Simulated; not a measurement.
# ReS (built on the sites of a database entry of MnS): cost and accuracy of phonon frequencies

Wanted: the same phonon run on ReS (built on the sites of a database entry of MnS) at several levels of theory.

Method: DFT PBEsol, scalar-relativistic, plane waves, PAW, in the first sound run; inputs show where later runs differ.

The structure was built from a prototype and need not be the compound's stable phase.

## Step 1: The structure

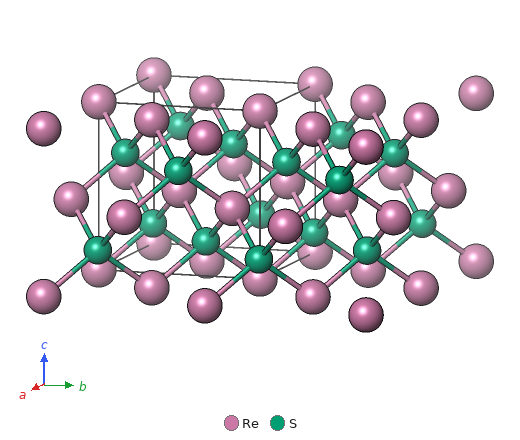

The starting structure, seen slightly off an axis (rhenium pink, sulfur teal). 2×2×1 cells are drawn. This picture shows the conventional cell, with its axes. Bonds to atoms that aren't drawn are left out. Some periodic images of atoms are drawn too.

## Step 2: Coarse relaxation

A rough relaxation comes first, because large forces or stress need no tight tolerances yet.

Contents of input.yaml:

```yaml
crystal:
  lattice:
    - [0.0, 2.93757, 2.93757]
    - [2.93757, 0.0, 2.93757]
    - [2.93757, 2.93757, 0.0]
  atoms:
    - { symbol: Re, position: [0.0, 0.0, 0.0] }
    - { symbol: S, position: [0.25, 0.25, 0.25] }
kpoints:
  mp_grid: { grid: [6, 6, 6] }
hamiltonian:
  xc: pbesol
scf:
  occupations: { method: gaussian, width: 0.1 }
output:
  forces: true
  stress: true
  eigenvalues: true
relax:
  adjacent_minimum: "off"
  f_tol: 0.05
  max_steps: 80
  cell: { stress_tol: 0.5 }
```

Started as:

```console
$ dft run input.yaml --threads 8 --pin off --max-ram 14336MiB --backend cpu --events-out ev --progress --plain --runs-dir out
```

Numbers of over 12 decimals in the logs are rounded to 6 here.

What it wrote:

```text
The last accepted step is kept in <dir> (removed where the run ends without a failure and the disk answers)
Engine: dft, aarch64-unknown-linux-gnu
Pseudopotentials: kind: paw
Pseudopotential: Re, paw, valence charge 15, recommended cutoff 420 eV (normal), Re.paw
Pseudopotential: S, paw, valence charge 6, recommended cutoff 420 eV (normal), S.paw
Functional definition: PBEsol
  exchange = pbesol_x
[...]
--- Relaxed structure (5 steps of the walk, 5 accepted, 1 SCFs on fresh bases) ---
  F+E_penalty+E_count = -11621.60918397 eV   max|allowed force component| = 1.388e-17 eV/Å   (the final SCF, on the basis selected at the relaxed cell)
  cell:  # Å, volume = 34.8022 Å³
    - [0, 2.591347, 2.591347]
    - [2.591347, 0, 2.591347]
    - [2.591347, 2.591347, 0]
  atoms:
    - { symbol: Re, position: [0, 0, 0] }
    - { symbol: S, position: [0.250000, 0.250000, 0.250000] }
[key lines of the parts left out:]
SCF converged after 6 iterations
Free energy (F): -11621.609184 eV
Fermi energy:    14.009679 eV
P = ⅓ Tr σ = -0.1752 GPa (-1.752 kbar)
```

It took 1.9 s on 8 threads of Arm Neoverse V1, shared host; peak memory 0.37 GiB; 9.6 s of CPU time.

This run has no spin polarisation although its electron count is odd.

The steps of the relaxation:

| step | energy less that of the first step (eV) | largest force component (eV/Å) | pressure (GPa) | volume (Å³) |
| --- | --- | --- | --- | --- |
| 1 | 0.0000 | 0.0000 | -29.98 | 50.70 |
| 2 | -1.2647 | 0.0000 | -26.09 | 43.64 |
| 3 | -2.0684 | 0.0000 | -11.56 | 37.27 |
| 4 | -2.1296 | 0.0000 | 8.67 | 33.40 |
| 5 | -2.1650 | 0.0000 | -0.14 | 34.80 |
| 6* | -2.1623 | 0.0000 | -0.18 | 34.80 |

Relaxation steps marked * repeat the geometry before them on a plane-wave basis chosen anew for their cell, so energy and pressure can jump there.

The run keeps the 24 symmetry operations that it works with, so distortions that break them were not tested.

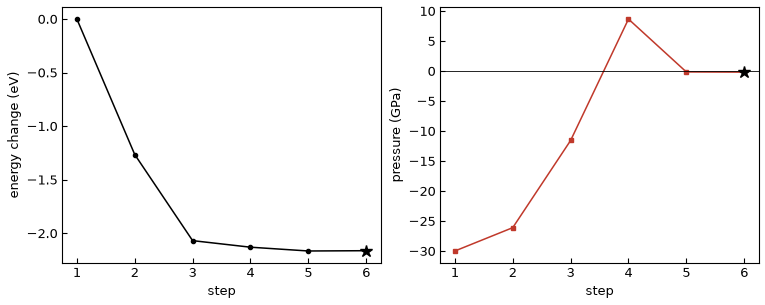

Energy and pressure along the relaxation. Stars mark steps on a basis chosen anew.

| conventional cell, symmetrised | before | after | change |
| --- | --- | --- | --- |
| a (Å) | 5.875 | 5.183 | -11.8 % |
| b (Å) | 5.875 | 5.183 | -11.8 % |
| c (Å) | 5.875 | 5.183 | -11.8 % |
| volume (Å³/atom) | 25.35 | 17.40 | -31.4 % |

The relaxed structure:

```
Re S
1.0
     0.00000    2.59135    2.59135
     2.59135    0.00000    2.59135
     2.59135    2.59135    0.00000
Re S
1 1
Cartesian
  0.0000 0.0000 0.0000
  1.2957 1.2957 1.2957
```

This step gave:

- pressure: -0.1752 GPa
- volume per atom: 17.40 Å³
- gap on the k-mesh: 0 eV

In this step the volume went from 25.35 to 17.40 Å³/atom.

## Step 3: Bringing the structure to rest

Harmonic phonons are second derivatives at a point where the forces vanish, and they are wanted at zero stress, so atoms and cell are relaxed first.

Contents of input.yaml:

```yaml
crystal:
  lattice:
    - [0.0, 2.5913473037, 2.5913473037]
    - [2.5913473037, 0.0, 2.5913473037]
    - [2.5913473037, 2.5913473037, 0.0]
  atoms:
    - { symbol: Re, position: [0.0, 0.0, 0.0] }
    - { symbol: S, position: [0.25, 0.25, 0.25] }
kpoints:
  mp_grid: { grid: [14, 14, 14] }
hamiltonian:
  xc: pbesol
scf:
  occupations: { method: gaussian, width: 0.1 }
output:
  forces: true
  stress: true
  eigenvalues: true
  write_density: true
  write_potential: true
  elf: true
  volumetric_format: npy
relax:
  adjacent_minimum: "off"
  f_tol: 0.005
  max_steps: 80
  cell: { stress_tol: 0.05 }
```

What it wrote:

```text
[...]
Crystal: 2 atoms, lattice volume = 34.802 Å³
Basis set: ecut = 420 eV, 701 PW (Γ), exchange–correlation on 50×50×50 points (8 copies of the dense FFT grid, shifted against one another)
Bands: 15, of which v1, the nominal top of the filled ones, is band 11 counted from 1 (10 counted from 0)
Symmetry: 24 space group operations
[...]
k-points: 104 of 2744 (time reversal used)
[...]
SCF iter   1: F=—  HF=-11621.564244 eV  |F-HF|=—  |Δ(HF+E_count)|=         —  Δρ=6.39e-3  dr2=6.36e-3  ethr=1.77e-3  ⟨swp⟩=5.1  Hψ=8753  notcnv=0
[...]
SCF iter   6: F=-11621.564808 eV  HF=-11621.564808 eV  |F-HF|=3.10e-8  |Δ(HF+E_count)|=   3.56e-8  Δρ=1.12e-5  dr2=4.63e-8  ethr=4.76e-10  ⟨swp⟩=10.1  Hψ=10717  notcnv=0
SCF 1 converged in 6 iterations: F = -11621.564808 eV  dr2 = 4.63e-8
[...]
relax step   1: F+E_penalty+E_count = -11621.56480831 eV  Δ(F+E_penalty+E_count) = +0.000e0 eV  max|allowed force component| = 1.850e-17 eV/Å  Δτ_max = 0.0000 Å  P = +0.166 GPa  Ω = 34.802 Å³  (6 SCF iters, dr2 threshold 1.00e-7 eV, accepted)
Crystal: 2 atoms, lattice volume = 34.835 Å³
[...]
SCF iter   3: F=-11621.564810 eV  HF=-11621.564810 eV  |F-HF|=1.76e-9  |Δ(HF+E_count)|=   2.76e-7  Δρ=7.79e-6  dr2=2.77e-8  ethr=3.28e-10  ⟨swp⟩=6.5  Hψ=9244  notcnv=0
SCF 2 converged in 3 iterations: F = -11621.564810 eV  dr2 = 2.77e-8
relax step   2: F+E_penalty+E_count = -11621.56481041 eV  Δ(F+E_penalty+E_count) = -2.095e-6 eV  max|allowed force component| = 3.701e-17 eV/Å  Δτ_max = 0.0000 Å  P = -0.015 GPa  Ω = 34.835 Å³  energy of the carried Pulay correction = -1.315e-5 eV  (3 SCF iters, dr2 threshold 6.89e-8 eV, accepted)
[...]
SCF iter   5: F=-11621.564817 eV  HF=-11621.564817 eV  |F-HF|=3.64e-12  |Δ(HF+E_count)|=  1.82e-12  Δρ=1.42e-7  dr2=1.01e-11  ethr=1.00e-12  ⟨swp⟩=4.4  Hψ=7085  notcnv=0
SCF 3 converged in 5 iterations: F = -11621.564817 eV  dr2 = 1.01e-11
relax step   3: F+E_penalty+E_count = -11621.56481652 eV  Δ(F+E_penalty+E_count) = -6.112e-6 eV  max|allowed force component| = 6.014e-17 eV/Å  Δτ_max = 0.0000 Å  P = -0.015 GPa  Ω = 34.835 Å³  stress off target by 1.55e-2 GPa  SCF on the basis re-selected at this cell (its energy is not comparable with the rows above)  (5 SCF iters)
basis re-selected at this cell: Δ(F+E_penalty+E_count) = -6.112e-6 eV, ΔP = -0.000 GPa vs the last step (what re-selecting the basis moved, of the pressure what is left beyond the Pulay correction that the steps carried, after the strain that the cell walked since its last selection, with what the two solves' SCF thresholds leave and, on support functions, any second-order correction that the steps lacked; it is no m [...]
SCF converged after 5 iterations
Free energy (F): -11621.564817 eV
[...]
Internal energy: -11621.551874 eV  (E = F + TS)
E sigma→0 (E₀):  -11621.558345 eV
Entropy (-TS):   -0.012942 eV (-6.471 meV/atom)
Fermi energy:    14.037461 eV
[...]
--- Stress (GPa, compression-positive) ---
       -0.015476       0.000000       0.000000
        0.000000      -0.015476       0.000000
        0.000000       0.000000      -0.015476
  P = ⅓ Tr σ = -0.0155 GPa (-0.155 kbar)
--- Band table (eV; the first three rows and the last of 104) ---
  k-point 0: bands = [... 7 lower, 7.6937, 12.8521, 12.8521, 15.3087, 18.9617, 18.9617, 18.9617, 22.3542]
  k-point 1: bands = [... 7 lower, 7.7255, 12.8205, 12.8205, 15.5237, 18.7280, 18.9826, 18.9826, 21.9833]
  k-point 2: bands = [... 7 lower, 7.8123, 12.7567, 12.7567, 16.0690, 18.0907, 18.9410, 18.9410, 21.2251]
  k-point 103: bands = [... 7 lower, 9.3221, 11.3427, 12.5985, 13.9976, 15.2524, 16.7678, 21.8752, 22.2032]
--- Relaxed structure (2 steps of the walk, 2 accepted, 1 SCFs on fresh bases) ---
[...]
cell:  # Å, volume = 34.8346 Å³
    - [0, 2.592152, 2.592152]
    - [2.592152, 0, 2.592152]
    - [2.592152, 2.592152, 0]
  atoms:
    - { symbol: Re, position: [0, 0, 0] }
    - { symbol: S, position: [0.25, 0.25, 0.25] }
```

Wall time 2.8 s (8 threads); peak memory 0.44 GiB.

Little changed from the start: no atom moved by 0.005 Å and no cell edge by 0.1 %.

Numbers from this step:

```yaml
pressure: -0.01548 GPa
volume_per_atom: 17.42 Å³
```

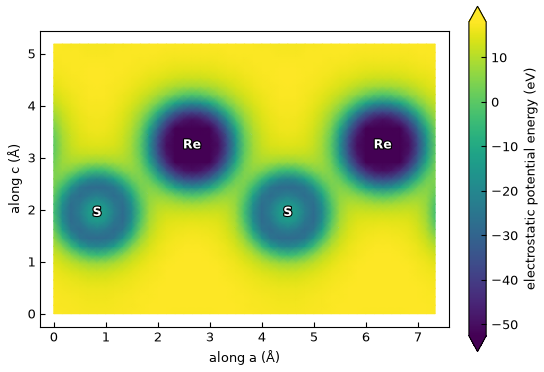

Electrostatic potential energy in the ac plane of a cell with a along [110], b along [-110] and c along [001] of the cube at fractional y = 0.000, with atoms of Re and S within 0.2 Å of it. With pseudopotentials it is smooth inside the atoms' cores, unlike the true potential. The map starts off the cell's origin, so that atoms lie inside it.

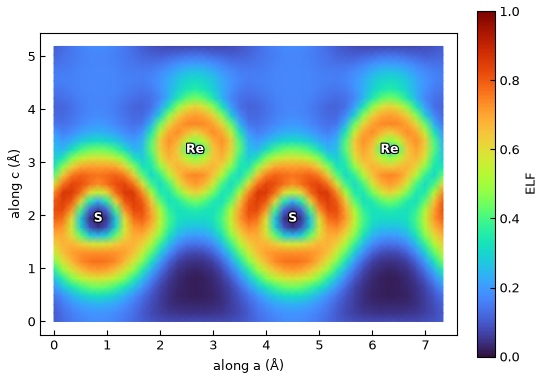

ELF in the ac plane of a cell with a along [110], b along [-110] and c along [001] of the cube at fractional y = 0.000, with atoms of Re and S within 0.2 Å of it. It is the smooth field of the valence electrons, not physical close to the nuclei. The map starts off the cell's origin, so that atoms lie inside it.

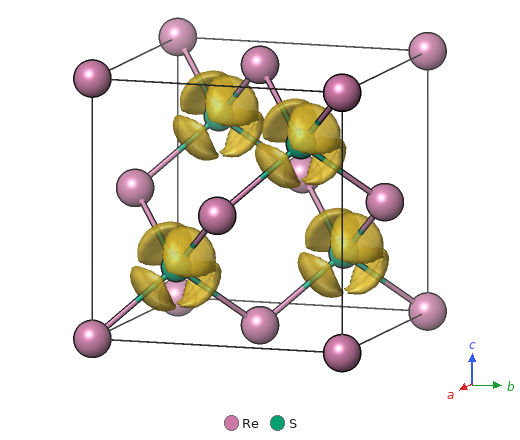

Surface of ELF = 0.77. Bonds to atoms that aren't drawn are left out.

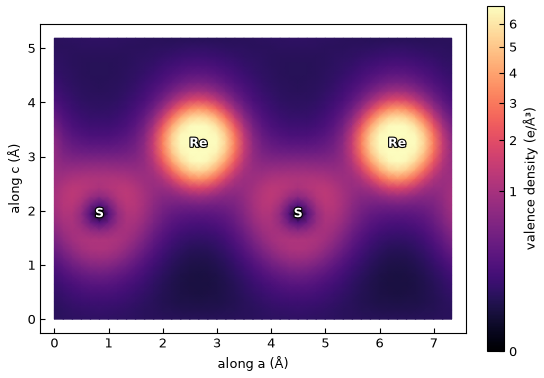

Valence density in the ac plane of a cell with a along [110], b along [-110] and c along [001] of the cube at fractional y = 0.000, with atoms of Re and S within 0.2 Å of it. It is the smooth field of the valence electrons, not physical close to the nuclei. The map starts off the cell's origin, so that atoms lie inside it. The colour scale is stretched toward low values.

In this step the volume went from 17.40 to 17.42 Å³/atom.

## Step 4: Relaxing to small forces for the phonons

Phonons need a cell at rest on their own settings, so the relaxation is repeated with tight tolerances on forces and stress, using the mesh and the filling of the phonon run that follows.

Contents of input.yaml:

```yaml
crystal:
  lattice:
    - [0.0, 2.592151664, 2.592151664]
    - [2.592151664, 0.0, 2.592151664]
    - [2.592151664, 2.592151664, 0.0]
  atoms:
    - { symbol: Re, position: [0.0, 0.0, 0.0] }
    - { symbol: S, position: [0.25, 0.25, 0.25] }
kpoints:
  mp_grid: { grid: [16, 16, 16] }
hamiltonian:
  xc: pbesol
scf:
  occupations: { method: methfessel_paxton, width: 0.2 }
output:
  forces: true
  stress: true
  eigenvalues: true
relax:
  adjacent_minimum: "off"
  f_tol: 0.001
  max_steps: 60
  cell: { stress_tol: 0.01 }
```

What it wrote:

```text
[...]
Crystal: 2 atoms, lattice volume = 34.835 Å³
Basis set: ecut = 420 eV, 701 PW (Γ), exchange–correlation on 50×50×50 points (8 copies of the dense FFT grid, shifted against one another)
Bands: 15, of which v1, the nominal top of the filled ones, is band 11 counted from 1 (10 counted from 0)
Symmetry: 24 space group operations
[...]
k-points: 145 of 4096 (time reversal used)
[...]
k-point 144: bands = [... 7 lower, 9.3287, 11.3363, 12.5853, 14.0023, 15.2899, 16.8597, 21.8755, 22.1904]
--- Relaxed structure (2 steps of the walk, 2 accepted, 1 SCFs on fresh bases) ---
[...]
cell:  # Å, volume = 34.8250 Å³
    - [0, 2.591913, 2.591913]
    - [2.591913, 0, 2.591913]
    - [2.591913, 2.591913, 0]
  atoms:
    - { symbol: Re, position: [0, 0, 0] }
    - { symbol: S, position: [0.25, 0.25, 0.25] }
[key lines of the parts left out:]
SCF converged after 6 iterations
Free energy (F): -11621.561375 eV
Fermi energy:    14.042087 eV
P = ⅓ Tr σ = 0.0056 GPa (0.056 kbar)
```

The job ended after 3.6 s (8 threads; peak memory 0.47 GiB; 25 s of CPU time).

Little changed from the start: no atom moved by 0.005 Å and no cell edge by 0.1 %.

Numbers from this step:

```
pressure        : 0.005554 GPa
volume per atom : 17.41 Å³
```

The forces vanish by symmetry and the pressure is 0.006 GPa, within the tolerances set. The cell now holds 17.41 Å³/atom.

## Step 5: Phonons at this level, cutoff 420 eV, level PBEsol, PAW

Phonons at the base level, against which the other rungs are read.

Contents of input.yaml:

```yaml
crystal:
  lattice:
    - [0.0, 2.5919131792, 2.5919131792]
    - [2.5919131792, 0.0, 2.5919131792]
    - [2.5919131792, 2.5919131792, 0.0]
  atoms:
    - { symbol: Re, position: [0.0, 0.0, 0.0] }
    - { symbol: S, position: [0.25, 0.25, 0.25] }
kpoints:
  mp_grid: { grid: [16, 16, 16] }
hamiltonian:
  xc: pbesol
scf:
  occupations: { method: methfessel_paxton, width: 0.2 }
output:
  eigenvalues: true
phonons:
  method: dfpt
  qmesh: [2, 2, 2]
  temperatures: { t_max: 1000, t_step: 50 }
  qpath:
    path:
      - [[0.0, 0.0, 0.0], [-0.5, -0.5, 0.0], [-0.375, -0.375, 0.25]]
      - [[-0.375, 0.0, 0.375], [0.0, 0.0, 0.0], [0.0, 0.0, 0.5], [-0.5, -0.25, 0.25], [-0.5, -0.5, 0.0]]
    npoints: 10
```

What it wrote:

```text
[...]
Crystal: 2 atoms, lattice volume = 34.825 Å³
Basis set: ecut = 420 eV, 701 PW (Γ), exchange–correlation on 50×50×50 points (8 copies of the dense FFT grid, shifted against one another)
Bands: 15, of which v1, the nominal top of the filled ones, is band 11 counted from 1 (10 counted from 0)
Symmetry: 24 space group operations
k-points: 145 of 4096 (time reversal used)
[...]
SCF iter   1: F=—  HF=-11621.560804 eV  |F-HF|=—  |Δ(HF+E_count)|=         —  Δρ=6.42e-3  dr2=6.38e-3  ethr=1.77e-3  ⟨swp⟩=5.0  Hψ=12091  notcnv=0
[...]
SCF iter   9: F=-11621.561375 eV  HF=-11621.561375 eV  |F-HF|=1.82e-12  |Δ(HF+E_count)|=  2.00e-11  S|Δr|=    0.00e0  Δρ=1.31e-7  dr2=7.57e-12  ethr=1.00e-12  ⟨swp⟩=5.1  Hψ=10641  notcnv=0
SCF 1 converged in 9 iterations: F = -11621.561375 eV  dr2 = 7.57e-12
[...]
phonons: the bands overlap, so this run is a metal and interpolates without the dipole-dipole term. If the crystal is really an insulator or semiconductor, its LO-TO splitting is missing
NSCF: frozen V_eff on 145 k-points
[...]
DFPT response loops at q = (0, 0, 0) (fractional): preconditioner auto → Kerker (q_TF=auto, 2.508 Å⁻¹) (partly filled bands, converged f_vac=0.000); β = 1.00, the filter's whole step (`scf.mixing.beta` (0.50) is not read by the response loops under this deck's `scf.mixing.preconditioner`; to damp them name `kerker` or `kerker_dos`, under which they read `scf.mixing.beta`, and type it under 1.00, their step now; both keys bind the ground state too); Broyden in place of MSR1
[...]
SCF converged after 9 iterations
[...]
Free energy (F): -11621.561375 eV
[...]
Internal energy: -11621.556133 eV  (E = F + TS)
E sigma→0 (E₀):  -11621.560065 eV
Entropy (-TS):   -0.005242 eV (-2.621 meV/atom)
Fermi energy:    14.042085 eV
[...]
--- Band table (eV; the first three rows and the last of 145) ---
  k-point 0: bands = [... 7 lower, 7.6974, 12.8564, 12.8564, 15.3147, 18.9680, 18.9680, 18.9680, 22.3612]
  k-point 1: bands = [... 7 lower, 7.7219, 12.8317, 12.8317, 15.4807, 18.7883, 18.9858, 18.9858, 22.0702]
  k-point 2: bands = [... 7 lower, 7.7902, 12.7764, 12.7764, 15.9229, 18.2832, 18.9756, 18.9756, 21.4236]
  k-point 144: bands = [... 7 lower, 9.3287, 11.3363, 12.5853, 14.0023, 15.2899, 16.8597, 21.8755, 22.1904]
--- Phonons (Γ-DFPT): 2 representative perturbations + reference (Σ response iterations 6) ---
  ASR residual: 5.196e-5 → 0.000e0 eV/Å²; symmetrization residual: 9.395e-7 eV/Å²
  ASR residual per site (eV/Å²): 5.20e-5 4.98e-5
  Γ frequencies (cm⁻¹): 0.00 0.00 0.00 423.10 423.10 423.10
--- Phonons (arbitrary-q DFPT): 3 irreducible q on the 2×2×2 mesh ---
  q = [0.0000, 0.0000, 0.0000] (star 1, of the zone-centre solve; hermiticity 1.04e-7, symmetrization 1.62e-13): -0.00 -0.00 0.00 423.10 423.10 423.10
  q = [0.0000, 0.0000, -0.5000] (star 4, 2 solved perturbations on 1098 of 4096 k-point pairs; hermiticity 2.23e-7, symmetrization 5.73e-14): -28.85 -28.85 122.46 419.41 419.41 423.21
  q = [0.0000, -0.5000, -0.5000] (star 3, 4 solved perturbations in 1940 linear systems a pass and spin channel, the states on 621 of 4096 k-point pairs; hermiticity 8.18e-7, symmetrization 9.46e-14): 31.97 31.97 140.80 397.55 397.55 407.55
  sum rule: each row above includes the acoustic sum rule's correction from the zone centre's row sums; it moved no ω² by more than (0.65 cm⁻¹)²
  mesh force constants: q→R imaginary residual 2.21e-17; ASR residual 5.196e-5 → 0.000e0 eV/Å²; symmetrization residual 1.776e-14 eV/Å²
  interpolated dispersion: 62 rows × 6 modes
  density of states and harmonic sums: on the 22×22×22 q-mesh, interpolated from the force constants of a 2×2×2 supercell (no non-analytic term)
  largest difference from the sums on the solved wave vectors: F 2.50e-2 eV, S 3.01e-5 and C_V 5.13e-6 eV/K
  zero-point energy: 0.085780 eV/cell   skipped modes (ω ≤ 0): 434, of them read as no rigid motion or as one in doubt: 431 (1.315e0 modes/cell left out, lowest -52.34 cm⁻¹)   left out of the sums: 2.19e-1 of the cell's modes: C_V's classical limit lies that fraction below 3 k_B per atom; for a crystal, a wire or a layer, F and S can be off by more, and a phonons.interpolated_qmesh denser along its periods is the remedy for the sampling
```

It took 37 s on 8 threads; peak memory 1.6 GiB.

Numbers from this step:

* sum-rule residual before enforcement: 5.20e-5 eV/Å²
* lowest frequency on the path: -52.90 cm⁻¹
* point group: -43m
* highest frequency on the path or at a solved wavevector: 425.8 cm⁻¹
* highest optical mode at the zone centre (no LO-TO term): 423.1 cm⁻¹
* lowest optical zone-centre mode: 423.1 cm⁻¹
* lowest mode on the q mesh (acoustic modes at Γ apart): -28.85 cm⁻¹

Patterns of degenerate modes are one choice out of their space. The modes at Γ (shares of kinetic energy by element, %):

| mode | frequency (cm⁻¹) | symmetry | Re % | S % |
| --- | --- | --- | --- | --- |
| 1 | 0.0 | acoustic | 85 | 15 |
| 2 | 0.0 | acoustic | 85 | 15 |
| 3 | 0.0 | acoustic | 85 | 15 |
| 4 | 423.1 | T2 | 15 | 85 |
| 5 | 423.1 | T2 | 15 | 85 |
| 6 | 423.1 | T2 | 15 | 85 |

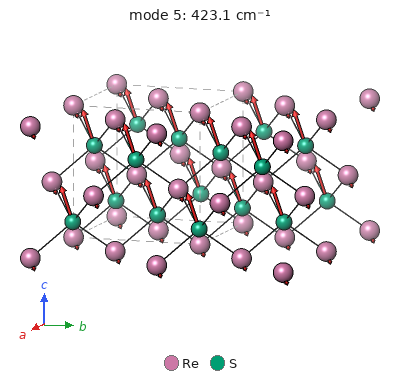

Displacement patterns of mode 5 at Γ; arrows are exaggerated. Bonds to atoms that aren't drawn are left out. 2×2×1 conventional cells are drawn. Some periodic images of atoms are drawn too.

Interpolated from a 2×2×2 q mesh, rough between the solved points. Phonon branches along the path, in cm⁻¹:

| point | branch 1 | branch 2 | branch 3 | branch 4 | branch 5 | branch 6 |
| --- | --- | --- | --- | --- | --- | --- |
| Γ | 0 | 0 | 0 | 423 | 423 | 423 |
| X | 32 | 32 | 141 | 398 | 398 | 408 |
| U | -12 | 19 | 149 | 393 | 404 | 419 |
| jump to K | -12 | 19 | 149 | 393 | 404 | 419 |
| Γ | 0 | 0 | 0 | 423 | 423 | 423 |
| L | -29 | -29 | 122 | 419 | 419 | 423 |
| W | -53 | 55 | 154 | 390 | 402 | 420 |
| X | 32 | 32 | 141 | 398 | 398 | 408 |

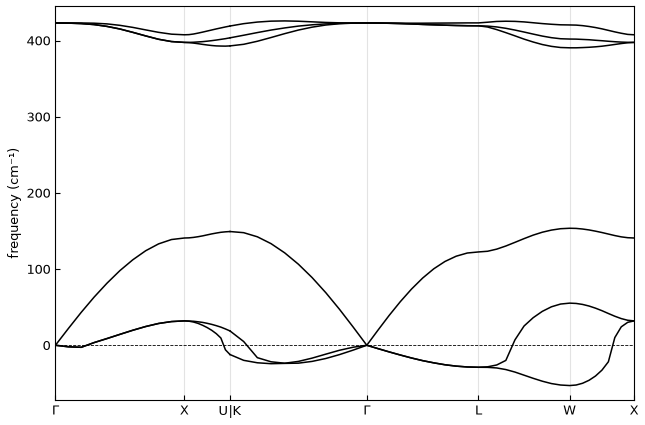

Phonon branches along the path.

Acoustic zeros apart, the lowest mode solved is imaginary, 28.9i cm⁻¹, so the energy falls along it.

(Continued in part 2 of 3.)

[Logs are printed without paths, hosts, clocks, repeated set-up lines and the standing remarks that a program may print on its own settings, such as how far it seeks lower states.]

[Hosts, paths, dates, database ids (printed as entryN), source tags and the programs' standing remarks are cut or masked in the printed files.]
